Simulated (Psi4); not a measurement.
**Geometry relaxation, with input and output: BHS (part 1 of 3)**

System: BHS (hydrogen boron sulfide), SMILES B=S.
Method: B3LYP/cc-pV(T+d)Z, RKS (Psi4 1.11).

The geometry comes from this level: PBE0-D4/def2-TZVP.

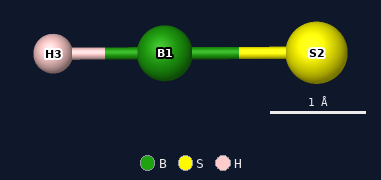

Figure 1. The structure as given in the input (ball-and-stick view, seen at a tilt; atoms are numbered from 1 in the order of the input). Bond lengths as drawn: B–H 1.17 Å and B–S 1.60 Å.

### The input (run.py)
```python
import psi4

psi4.set_memory('1600 MB')
psi4.set_num_threads(1)
psi4.core.set_output_file('psi4.out', False)

molecule = psi4.geometry("""
0 1
B     -0.038660    -0.014560     0.134750
S      0.399170     0.147640    -1.393290
H     -0.360510    -0.133080     1.258530
symmetry c1
""")

options = {'reference': 'rks', 'puream': True, 'scf_type': 'pk', 'dft_radial_points': 99, 'dft_spherical_points': 590, 'g_convergence': 'gau_tight', 'geom_maxiter': 50}
psi4.set_options(options)

e, wfn = psi4.optimize("b3lyp/cc-pV(T+d)Z", return_wfn=True)
print('E =', round(e, 9))
molecule.save_xyz_file('final.xyz', False)
```

Run on 1 thread of Intel Xeon @ 2.70GHz, 189 GiB of memory available, shared host.

Run as:
```bash
python run.py
```

### Log
```
gradient() will perform analytic gradient computation.

   => Loading Basis Set <=

    Name: CC-PV(T+D)Z
    Role: ORBITAL
    Keyword: BASIS

         ---------------------------------------------------------
                                   SCF
                              RKS Reference
                        1 Threads,   1525 MiB Core
         ---------------------------------------------------------

  ==> Geometry <==

    Molecular point group: c1
    Full point group: Cs

    Geometry (in Angstrom), charge = 0, multiplicity = 1:

       Center              X                  Y                   Z               Mass
    ------------   -----------------  -----------------  -----------------  -----------------
         B           -1.128312141412    -0.117132119975     0.000000000000    11.009305360000
         S            0.460932736262     0.047825175368    -0.000000000000    31.972071174400
         H           -2.297066723042    -0.237666883502     0.000000000000     1.007825032230

  Running in c1 symmetry.

  Rotational constants: A = 36172725.59952  B =      0.63837  C =      0.63837 [cm^-1]
  Rotational constants: A = 1084431032003.99902  B =  19137.72332  C =  19137.72298 [MHz]
  Nuclear repulsion =   31.801084826958359

  Charge       = 0
  Multiplicity = 1
  Electrons    = 22
  Nalpha       = 11
  Nbeta        = 11

  ==> Algorithm <==

  SCF Algorithm Type is PK.
  DIIS enabled.
  MOM disabled.
  Fractional occupation disabled.
  Guess Type is SAD.
  Energy threshold   = 1.00e-08
  Density threshold  = 1.00e-08
  Integral threshold = 1.00e-12

  ==> Primary Basis <==

  Basis Set: CC-PV(T+D)Z
    Blend: CC-PV(T+D)Z
    Number of shells: 29
    Number of basis functions: 83
    Number of Cartesian functions: 95
    Spherical Harmonics?: true
    Max angular momentum: 3

  ==> DFT Potential <==

   => LibXC <=

    Version 7.1.2

   => Composite Functional: B3LYP <=

    B3LYP Hyb-GGA Exchange-Correlation Functional

    Deriv               =              1
    GGA                 =           TRUE
    Meta                =          FALSE

    Exchange Hybrid     =           TRUE
    MP2 Hybrid          =          FALSE

   => Exchange Functionals <=

    0.0800   Slater exchange
    0.7200         Becke 88

   => Exact (HF) Exchange <=

    0.2000               HF

   => Correlation Functionals <=

    0.1900   Vosko, Wilk & Nusair (VWN5_RPA)
    0.8100   Lee, Yang & Parr

   => LibXC Density Thresholds  <==

    XC_HYB_GGA_XC_B3LYP:  1.00E-15

   => Molecular Quadrature <=

    Radial Scheme          =       TREUTLER
    Pruning Scheme         =           NONE
    Nuclear Scheme         =       TREUTLER

    Blocking Scheme        =         OCTREE
    BS radius alpha        =              1
    Pruning alpha          =              1
    Radial Points          =             99
    Spherical Points       =            590
    Total Points           =         166591
    Total Blocks           =           1306
    Max Points             =            256
    Max Functions          =             83
    Weights Tolerance      =       1.00E-15

  ==> Integral Setup <==

  Using in-core PK algorithm.
   Calculation information:
      Number of atoms:                   3
      Number of AO shells:              29
      Number of primitives:             95
      Number of atomic orbitals:        95
      Number of basis functions:        83

      Integral cutoff                 1.00e-12
      Number of threads:                 1

  Performing in-core PK
  Using 12155682 doubles for integral storage.
  We computed 94669 shell quartets total.
  Whereas there are 94830 unique shell quartets.

  ==> DiskJK: Disk-Based J/K Matrices <==

    J tasked:                  Yes
    K tasked:                  Yes
    wK tasked:                  No
    Memory [MiB]:              775
    Schwarz Cutoff:          1E-12

  Cached 100.0% of DFT collocation blocks in 0.360 [GiB].

  Minimum eigenvalue in the overlap matrix is 1.1377490151E-03.
  Reciprocal condition number of the overlap matrix is 2.4532021866E-04.
    Using symmetric orthogonalization.

  ==> Pre-Iterations <==

  SCF Guess: Superposition of Atomic Densities via on-the-fly atomic UHF (no occupation information).

   -------------------------
    Irrep   Nso     Nmo
   -------------------------
     A         83      83
   -------------------------
    Total      83      83
   -------------------------

  ==> Iterations <==

                        Total Energy        Delta E     RMS |[F,P]|

   @RKS iter SAD:  -423.27814679514302   -4.23278e+02   0.00000e+00
   @RKS iter   1:  -423.59705898368827   -3.18912e-01   5.30975e-03 ADIIS/DIIS
   @RKS iter   2:  -423.57371417288209    2.33448e-02   5.47293e-03 ADIIS/DIIS
   @RKS iter   3:  -423.67987786112553   -1.06164e-01   2.16171e-03 ADIIS/DIIS
   @RKS iter   4:  -423.69916420626674   -1.92863e-02   4.13071e-04 ADIIS/DIIS
   @RKS iter   5:  -423.69989911333391   -7.34907e-04   5.09438e-05 DIIS
   @RKS iter   6:  -423.69990993857033   -1.08252e-05   7.34890e-06 DIIS
   @RKS iter   7:  -423.69991019900613   -2.60436e-07   7.38359e-07 DIIS
   @RKS iter   8:  -423.69991020184165   -2.83552e-09   7.59773e-08 DIIS
   @RKS iter   9:  -423.69991020187518   -3.35376e-11   2.04612e-08 DIIS
   @RKS iter  10:  -423.69991020187643   -1.25056e-12   1.19516e-09 DIIS
  Energy and wave function converged.

  ==> Post-Iterations <==

   Electrons on quadrature grid:
      Ntotal   =   21.9999999904 ; deviation = -9.595e-09

    Orbital Energies [Eh]
    ---------------------

    Doubly Occupied:

       1A    -88.886770     2A     -7.941513     3A     -6.809023
       4A     -5.901589     5A     -5.901589     6A     -5.901584
       7A     -0.733262     8A     -0.486179     9A     -0.385988
      10A     -0.303528    11A     -0.303528

    Virtual:

      12A     -0.051008    13A     -0.051008    14A      0.049239
      15A      0.126290    16A      0.146462    17A      0.170873
      18A      0.170873    19A      0.177310    20A      0.295359
      21A      0.295359    22A      0.320191    23A      0.320191
      24A      0.346160    25A      0.377907    26A      0.377907
      27A      0.451281    28A      0.494546    29A      0.494546
      30A      0.665992    31A      0.665992    32A      0.704858
      33A      0.900618    34A      0.968348    35A      1.119841
      36A      1.123814    37A      1.123822    38A      1.245038
      39A      1.245038    40A      1.383608    41A      1.421375
      42A      1.421375    43A      1.433160    44A      1.433160
      45A      1.509161    46A      1.509161    47A      1.557729
      48A      1.575343    49A      1.575343    50A      1.711256
      51A      1.711256    52A      1.794782    53A      1.794782
      54A      1.804579    55A      1.804579    56A      1.874992
      57A      1.947618    58A      1.947619    59A      2.141624
      60A      2.141624    61A      2.247502    62A      2.247504
      63A      2.332287    64A      2.530081    65A      2.628996
      66A      2.794146    67A      2.794147    68A      3.466609
      69A      3.497999    70A      3.497999    71A      4.036517
      72A      4.036518    73A      4.207240    74A      4.568080
      75A      4.568080    76A      4.675953    77A      4.786287
      78A      6.554981    79A      6.667952    80A      6.667954
      81A      6.895686    82A      6.895686    83A      8.435824

    Final Occupation by Irrep:
              A
    DOCC [    11 ]
    NA   [    11 ]
    NB   [    11 ]

  @RKS Final Energy:  -423.69991020187643

   => Energetics <=

    Nuclear Repulsion Energy =             31.8010848269583590
    One-Electron Energy =                -646.6115173808149166
    Two-Electron Energy =                 215.3584788169777369
    DFT Exchange-Correlation Energy =     -24.2479564649975536
    Empirical Dispersion Energy =           0.0000000000000000
    VV10 Nonlocal Energy =                  0.0000000000000000
    Total Energy =                       -423.6999102018764347

Computation Completed

Properties will be evaluated at   0.000000,   0.000000,   0.000000 [a0]

Properties computed using the SCF density matrix

 Multipole Moments:

 ------------------------------------------------------------------------------------
     Multipole            Electronic (a.u.)      Nuclear  (a.u.)        Total (a.u.)
 ------------------------------------------------------------------------------------

 L = 1.  Multiply by 2.5417464519 to convert [e a0] to [Debye]
 Dipole X            :          0.5284071           -1.0652455           -0.5368385
 Dipole Y            :          0.0541376           -0.1098397           -0.0557021
 Dipole Z            :         -0.0000000            0.0000000           -0.0000000
 Magnitude           :                                                    0.5397205

 ------------------------------------------------------------------------------------

	total time  =          9 seconds =       0.15 minutes

         ------------------------------------------------------------
                                   SCF GRAD
         ------------------------------------------------------------

  ==> Geometry <==

    Molecular point group: c1
    Full point group: Cs

    Geometry (in Angstrom), charge = 0, multiplicity = 1:

       Center              X                  Y                   Z               Mass
    ------------   -----------------  -----------------  -----------------  -----------------
         B           -1.128312141412    -0.117132119975     0.000000000000    11.009305360000
         S            0.460932736262     0.047825175368    -0.000000000000    31.972071174400
         H           -2.297066723042    -0.237666883502     0.000000000000     1.007825032230

  Nuclear repulsion =   31.801084826958359

  ==> Basis Set <==

  Basis Set: CC-PV(T+D)Z
    Blend: CC-PV(T+D)Z
    Number of shells: 29
    Number of basis functions: 83
    Number of Cartesian functions: 95
    Spherical Harmonics?: true
    Max angular momentum: 3

  ==> DirectJKGrad: Integral-Direct SCF Gradients <==

    Gradient:                    1
    J tasked:                  Yes
    K tasked:                  Yes
    wK tasked:                  No
    Integrals threads:           1
    Schwarz Cutoff:          1E-12

   => Molecular Quadrature <=

    Radial Scheme          =       TREUTLER
    Pruning Scheme         =           NONE
    Nuclear Scheme         =       TREUTLER

    Blocking Scheme        =         OCTREE
    BS radius alpha        =              1
    Pruning alpha          =              1
    Radial Points          =             99
    Spherical Points       =            590
    Total Points           =         166591
    Total Blocks           =           1306
    Max Points             =            256
    Max Functions          =             83
    Weights Tolerance      =       1.00E-15

  -Total Gradient:
     Atom            X                  Y                   Z
    ------   -----------------  -----------------  -----------------
       1        0.004370845327     0.000412021222     0.000000000003
       2       -0.001137878872    -0.000101366793    -0.000000000003
       3       -0.003232803423    -0.000310638399    -0.000000000001

	total time  =          8 seconds =       0.13 minutes

    			-----------------------------------------

    			 OPTKING 3.0: for geometry optimizations

    			        with contributions from

    			-----------------------------------------

	                            ===> Fragment 1 <==

	 Z (Atomic Numbers)          Masses                          Geom
	       5.000000            11.009305         -2.13220093 -0.22134763  0.00000000
	      16.000000            31.972071          0.87103663  0.09037648 -0.00000000
	       1.000000             1.007825         -4.34082700 -0.44912532  0.00000000

	 - Coordinate -           - BOHR/RAD -       - ANG/DEG -
	 R(1,2)           =         3.019372           1.597783
	 R(1,3)           =         2.220340           1.174954
	 L(2,1,3)         =         3.140935         179.962297
	 l(2,1,3)         =         3.141593         180.000000

	        --- Internal Coordinate Step in ANG or DEG, aJ/ANG or AJ/DEG ---
	-------------------------------------------------------------------------------
	           Coordinate      Previous         Force          Change          New
	           ----------      --------        ------          ------        ------
	               R(1,2)       1.59778        0.00941        0.00117       1.59895
	               R(1,3)       1.17495       -0.02676       -0.00646       1.16849
	             L(2,1,3)     179.96230        0.00000        0.01800     179.98030
	             l(2,1,3)     180.00000       -0.00000       -0.00000     180.00000
	-------------------------------------------------------------------------------

	                                 ==> Convergence Check <==

	Measures of convergence in internal coordinates in au.

	Criteria marked as inactive (o), active & met (*), and active & unmet ( ).

	----------------------------------------------------------------------------------------------~
	   Step    Total Energy     Delta E     Max Force     RMS Force      Max Disp      RMS Disp   ~
	----------------------------------------------------------------------------------------------~
	  Convergence Criteria              o    1.50e-05 *    1.00e-05 *    6.00e-05 *    4.00e-05 *~
	----------------------------------------------------------------------------------------------~
	     1    -423.69991020   -4.24e+02 o    3.25e-03      1.72e-03      1.22e-02      6.21e-03    ~
	----------------------------------------------------------------------------------------------

Next Geometry in Ang
	Fragment 1 (Ang)

	    B  -1.1308575124  -0.1172537620  -0.0000000000
	    S   0.4595721172   0.0476246373   0.0000000000
	    H  -2.2931607330  -0.2373447035   0.0000000000

    Structure for next step:
    Molecular point group: c1
    Full point group: C1

    Geometry (in Angstrom), charge = 0, multiplicity = 1:

    B           -0.117084945351     1.129321043965     0.000000008296
    S            0.047793453977    -0.461108585689    -0.000000003387
    H           -0.237175886840     2.291624264547     0.000000016834

gradient() will perform analytic gradient computation.

  ==> Geometry <==

    Molecular point group: c1
    Full point group: C1v

    Geometry (in Angstrom), charge = 0, multiplicity = 1:
```

Timing: the Psi4 run behind this (3 atoms in its input) needed 67 s of wall time on one thread of Intel Xeon at 2.7 GHz. The machine was shared with other jobs.
